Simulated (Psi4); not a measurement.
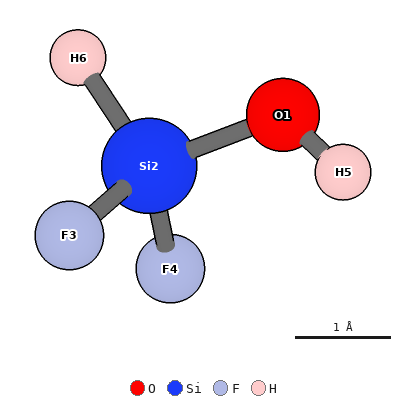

The input geometry (ball-and-stick view, seen at a tilt; atoms are numbered from 1 in the order of the input). Bond lengths as drawn: F–Si 1.58 Å, H–O 0.96 Å, H–Si 1.46 Å and O–Si 1.61 Å.

Run report: SiH$_{2}$OF$_{2}$, single-point calculation

SiH$_{2}$OF$_{2}$, computed with wB97X-D/def2-TZVP, RKS (Psi4 1.11).

The geometry comes from this level: PBE0-D4/def2-TZVP.

**The input (job.dat)**
```
memory 1600 mb

molecule mol {
  0 1
  O      0.027700     1.137900    -0.556400
  Si     0.121400    -0.236200     0.285200
  F      0.731800    -1.405100    -0.592400
  F     -1.315500    -0.739700     0.722100
  H     -0.477400     1.183000    -1.369500
  H      0.954100    -0.003800     1.464900
  units angstrom
  symmetry c1
}

set globals {
  basis    def2-TZVP
  scf_type df
  guess    sap
}

e_tot = energy("wb97x-d")
print_variables()
```

Command:
```bash
psi4 -n 1 job.dat job.out
```

**What the program printed**
```
Psi4 1.11 release

   => Loading Basis Set <=

    Name: DEF2-TZVP
    Role: ORBITAL
    Keyword: BASIS

   => WB97X-D: Empirical Dispersion <=

    Chai and Head-Gordon Dispersion Correction

        s6 =       1.000000

         ---------------------------------------------------------
                                   SCF
                              RKS Reference
                        1 Threads,   1525 MiB Core
         ---------------------------------------------------------

  ==> Geometry <==

    Molecular point group: c1
    Full point group: C1

    Geometry (in Angstrom), charge = 0, multiplicity = 1:

       Center              X                  Y                   Z               Mass
    ------------   -----------------  -----------------  -----------------  -----------------
         O            0.108304111898     1.470901350789    -0.575923749077    15.994914619570
         SI           0.202004111898     0.096801350789     0.265676250923    27.976926534650
         F            0.812404111898    -1.072098649211    -0.611923749077    18.998403162730
         F           -1.234895888102    -0.406698649211     0.702576250923    18.998403162730
         H           -0.396795888102     1.516001350789    -1.389023749077     1.007825032230
         H            1.034704111898     0.329201350789     1.445376250923     1.007825032230

  Running in c1 symmetry.

  Rotational constants: A =      0.23987  B =      0.22862  C =      0.13559 [cm^-1]
  Rotational constants: A =   7191.16528  B =   6853.78269  C =   4064.84234 [MHz]
  Nuclear repulsion =  188.413949648360358

  Charge       = 0
  Multiplicity = 1
  Electrons    = 42
  Nalpha       = 21
  Nbeta        = 21

  ==> Algorithm <==

  SCF Algorithm Type is DF.
  DIIS enabled.
  MOM disabled.
  Fractional occupation disabled.
  Guess Type is SAP.
  Energy threshold   = 1.00e-06
  Density threshold  = 1.00e-06
  Integral threshold = 1.00e-12

  ==> Primary Basis <==

  Basis Set: DEF2-TZVP
    Blend: DEF2-TZVP
    Number of shells: 54
    Number of basis functions: 142
    Number of Cartesian functions: 162
    Spherical Harmonics?: true
    Max angular momentum: 3

  ==> DFT Potential <==

   => LibXC <=

    Version 7.1.2

   => Composite Functional: WB97X-D <=

    wB97X-D Hyb-GGA Exchange-Correlation Functional

    Deriv               =              1
    GGA                 =           TRUE
    Meta                =          FALSE

    Exchange Hybrid     =           TRUE
    MP2 Hybrid          =          FALSE

   => Exchange-Correlation Functionals <=

    1.0000   wB97X-D range-separated functional

   => Exact (HF) Exchange <=

    0.7780            HF,LR [omega = 0.2000]
    0.2220               HF

   => LibXC Density Thresholds  <==

    XC_HYB_GGA_XC_WB97X_D:  1.00E-14

   => Molecular Quadrature <=

    Radial Scheme          =       TREUTLER
    Pruning Scheme         =           NONE
    Nuclear Scheme         =       TREUTLER

    Blocking Scheme        =         OCTREE
    BS radius alpha        =              1
    Pruning alpha          =              1
    Radial Points          =             75
    Spherical Points       =            302
    Total Points           =         130868
    Total Blocks           =           1051
    Max Points             =            256
    Max Functions          =            138
    Weights Tolerance      =       1.00E-15

   => Loading Basis Set <=

    Name: (DEF2-TZVP AUX)
    Role: JKFIT
    Keyword: DF_BASIS_SCF

  ==> Integral Setup <==

  DFHelper Memory: AOs need 0.179 GiB; user supplied 0.734 GiB.
  SCF_SUBTYPE=INCORE selected. In-core MEM_DF algorithm will be used.
  Using in-core AOs.

  ==> MemDFJK: Density-Fitted J/K Matrices <==

    J tasked:                   Yes
    K tasked:                   Yes
    wK tasked:                  Yes
    Omega:                2.000E-01
    Memory [MiB]:               751
    Algorithm:                 Core
    Schwarz Cutoff:           1E-12
    Mask sparsity (%):       2.4499
    Fitting Condition:        1E-10

   => Auxiliary Basis Set <=

  Basis Set: (DEF2-TZVP AUX)
    Blend: DEF2-UNIVERSAL-JKFIT
    Number of shells: 125
    Number of basis functions: 395
    Number of Cartesian functions: 474
    Spherical Harmonics?: true
    Max angular momentum: 4

  Cached 100.0% of DFT collocation blocks in 0.383 [GiB].

  Minimum eigenvalue in the overlap matrix is 3.0038900630E-03.
  Reciprocal condition number of the overlap matrix is 5.5372823907E-04.
    Using symmetric orthogonalization.

  ==> Pre-Iterations <==

  ==> SAP guess <==

   => Molecular Quadrature <=

    Radial Scheme          =       TREUTLER
    Pruning Scheme         =           NONE
    Nuclear Scheme         =       TREUTLER

    Blocking Scheme        =         OCTREE
    BS radius alpha        =              1
    Pruning alpha          =              1
    Radial Points          =             75
    Spherical Points       =            302
    Total Points           =         130868
    Total Blocks           =           1051
    Max Points             =            256
    Max Functions          =            138
    Weights Tolerance      =       1.00E-15

   -------------------------------------------------------
    Irrep   Nso     Nmo     Nalpha   Nbeta   Ndocc  Nsocc
   -------------------------------------------------------
     A        142     142      21      21      21       0
   -------------------------------------------------------
    Total     142     142      21      21      21       0
   -------------------------------------------------------

  ==> Iterations <==

                           Total Energy        Delta E     RMS |[F,P]|

   @DF-RKS iter   1:  -565.38055667506546   -5.65381e+02   8.54580e-03 ADIIS/DIIS
   @DF-RKS iter   2:  -565.47310226263357   -9.25456e-02   7.40681e-03 ADIIS/DIIS
   @DF-RKS iter   3:  -565.83300676506440   -3.59905e-01   1.61979e-03 ADIIS/DIIS
   @DF-RKS iter   4:  -565.84935200719565   -1.63452e-02   3.44235e-04 ADIIS/DIIS
   @DF-RKS iter   5:  -565.84998576159285   -6.33754e-04   1.12131e-04 ADIIS/DIIS
   @DF-RKS iter   6:  -565.85005171122236   -6.59496e-05   2.99820e-05 DIIS
   @DF-RKS iter   7:  -565.85005791817025   -6.20695e-06   4.21689e-06 DIIS
   @DF-RKS iter   8:  -565.85005810660130   -1.88431e-07   7.54282e-07 DIIS
  Energy and wave function converged.

  ==> Post-Iterations <==

   Electrons on quadrature grid:
      Ntotal   =   41.9999867097 ; deviation = -1.329e-05

    Orbital Energies [Eh]
    ---------------------

    Doubly Occupied:

       1A    -66.342133     2A    -24.812382     3A    -24.812354
       4A    -19.280799     5A     -5.459843     6A     -3.805795
       7A     -3.805106     8A     -3.802645     9A     -1.316701
      10A     -1.296558    11A     -1.138392    12A     -0.696420
      13A     -0.629509    14A     -0.596346    15A     -0.575742
      16A     -0.557259    17A     -0.535976    18A     -0.519985
      19A     -0.481695    20A     -0.469313    21A     -0.452799

    Virtual:

      22A      0.092032    23A      0.122528    24A      0.126247
      25A      0.180582    26A      0.200272    27A      0.230291
      28A      0.284538    29A      0.286704    30A      0.320178
      31A      0.399079    32A      0.410434    33A      0.429359
      34A      0.476015    35A      0.476501    36A      0.531462
      37A      0.569413    38A      0.569512    39A      0.602677
      40A      0.666761    41A      0.701973    42A      0.715855
      43A      0.717256    44A      0.787211    45A      0.797884
      46A      0.807173    47A      0.819569    48A      0.998268
      49A      1.011581    50A      1.019251    51A      1.028710
      52A      1.071003    53A      1.085763    54A      1.100547
      55A      1.142906    56A      1.174284    57A      1.198633
      58A      1.268931    59A      1.322187    60A      1.327348
      61A      1.426297    62A      1.471031    63A      1.488327
      64A      1.658178    65A      1.668303    66A      1.718349
      67A      1.813831    68A      1.894565    69A      1.903057
      70A      1.956815    71A      2.087625    72A      2.157746
      73A      2.159695    74A      2.218622    75A      2.245833
      76A      2.273201    77A      2.306422    78A      2.358303
      79A      2.508489    80A      2.569277    81A      2.603119
      82A      2.626560    83A      2.637706    84A      2.692511
      85A      2.715859    86A      2.802933    87A      2.823701
      88A      2.844804    89A      2.976118    90A      3.375157
      91A      3.401814    92A      3.403725    93A      3.412156
      94A      3.482512    95A      3.757649    96A      3.822700
      97A      3.900370    98A      4.127340    99A      4.156475
     100A      5.206088   101A      5.209615   102A      5.264172
     103A      5.301454   104A      5.485557   105A      5.522544
     106A      6.232461   107A      6.298148   108A      6.351415
     109A      6.454835   110A      6.540698   111A      6.570125
     112A      6.642595   113A      6.869825   114A      6.925996
     115A      6.935416   116A      6.944315   117A      6.944799
     118A      6.947718   119A      6.962116   120A      6.962890
     121A      6.981395   122A      6.985667   123A      7.007199
     124A      7.018365   125A      7.043494   126A      7.119954
     127A      7.287496   128A      7.318877   129A      8.364841
     130A      8.389557   131A      8.399811   132A      8.460501
     133A      8.657999   134A      8.673536   135A      8.695053
     136A      8.758681   137A      8.803257   138A      8.938288
     139A     11.666199   140A     43.540776   141A     56.971695
     142A     57.015343

    Final Occupation by Irrep:
              A
    DOCC [    21 ]
    NA   [    21 ]
    NB   [    21 ]

  @DF-RKS Final Energy:  -565.85005810660130

   => Energetics <=

    Nuclear Repulsion Energy =            188.4139496483603580
    One-Electron Energy =               -1160.6009611345734811
    Two-Electron Energy =                 443.0518078215902733
    DFT Exchange-Correlation Energy =     -36.7136246431586812
    Empirical Dispersion Energy =          -0.0012297988197333
    VV10 Nonlocal Energy =                  0.0000000000000000
    Total Energy =                       -565.8500581066012955

Computation Completed

Properties will be evaluated at   0.000000,   0.000000,   0.000000 [a0]

Properties computed using the SCF density matrix

 Multipole Moments:

 ------------------------------------------------------------------------------------
     Multipole            Electronic (a.u.)      Nuclear  (a.u.)        Total (a.u.)
 ------------------------------------------------------------------------------------

 L = 1.  Multiply by 2.5417464519 to convert [e a0] to [Debye]
 Dipole X            :         -1.0725480            1.0015033           -0.0710447
 Dipole Y            :         -2.7717977            3.1340290            0.3622313
 Dipole Z            :         -0.2668858           -0.0296639           -0.2965497
 Magnitude           :                                                    0.4734983

 ------------------------------------------------------------------------------------

	total time  =          6 seconds =       0.10 minutes

  Variable Map:
  ----------------------------------------------------------------------------
  "CURRENT ENERGY"                       =>    -565.850058106601
  "CURRENT REFERENCE ENERGY"             =>    -565.850058106601
  "DD SOLVATION ENERGY"                  =>       0.000000000000
  "DFT FUNCTIONAL TOTAL ENERGY"          =>    -565.848828307782
  "DFT TOTAL ENERGY"                     =>    -565.850058106601
  "DFT VV10 ENERGY"                      =>       0.000000000000
  "DFT XC ENERGY"                        =>     -36.713624643159
  "DISPERSION CORRECTION ENERGY"         =>      -0.001229798820
  "GRID ELECTRONS ALPHA"                 =>      20.999993354866
  "GRID ELECTRONS BETA"                  =>      20.999993354866
  "GRID ELECTRONS TOTAL"                 =>      41.999986709731
  "NUCLEAR REPULSION ENERGY"             =>     188.413949648360
  "ONE-ELECTRON ENERGY"                  =>   -1160.600961134573
  "PCM POLARIZATION ENERGY"              =>       0.000000000000
  "PE ENERGY"                            =>       0.000000000000
  "SCF ITERATION ENERGY"                 =>    -565.850058106601
  "SCF ITERATIONS"                       =>       8.000000000000
  "SCF TOTAL ENERGY"                     =>    -565.850058106601
  "TWO-ELECTRON ENERGY"                  =>     443.051807821590
  "WB97X-D DISPERSION CORRECTION ENERGY" =>      -0.001229798820
  "XC GRID RADIAL POINTS"                =>      75.000000000000
  "XC GRID SPHERICAL POINTS"             =>     302.000000000000
  "XC GRID TOTAL POINTS"                 =>  130868.000000000000

  Array Variable Map:
  ----------------------------------------------------------------------------
  "CURRENT DIPOLE"                       =>      -0.071044749037 ... -0.296549739379 1 by 3
  "SCF DIPOLE"                           =>      -0.071044749037 ... -0.296549739379 1 by 3
  "SCF TOTAL ENERGIES"                   =>    -565.380556675065 ... -565.850058106601 1 by 8

    Psi4 run time: 0:00:06.73
```

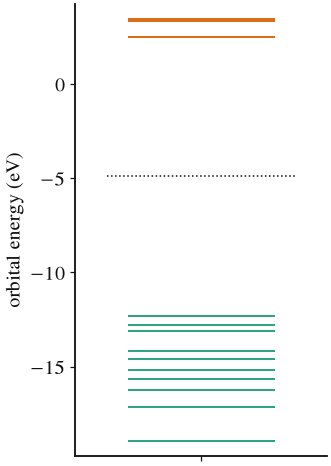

Orbital energies near the frontier; the dotted line parts filled from empty levels, and levels within 0.02 eV of each other stand side by side. Highest filled −12.32 eV, lowest empty 2.50 eV, 14.82 eV apart.

**Results in brief**

```json
{"quantity": "outcome", "value": "converged"}
{"quantity": "total energy", "value": "−565.850058 hartree"}
{"quantity": "dispersion energy", "value": "−0.001230 hartree"}
{"quantity": "basis functions", "value": "142"}
{"quantity": "HOMO", "value": "−12.32 eV"}
{"quantity": "LUMO", "value": "2.50 eV"}
{"quantity": "dipole moment", "value": "1.20 D"}
{"quantity": "hardware", "value": "1 thread of Intel Xeon @ 3.00GHz (Skylake/Cascade Lake), 64 GiB of memory available, shared host"}
{"quantity": "wall time", "value": "8.1 s"}
{"quantity": "peak memory", "value": "0.79 GiB"}
```
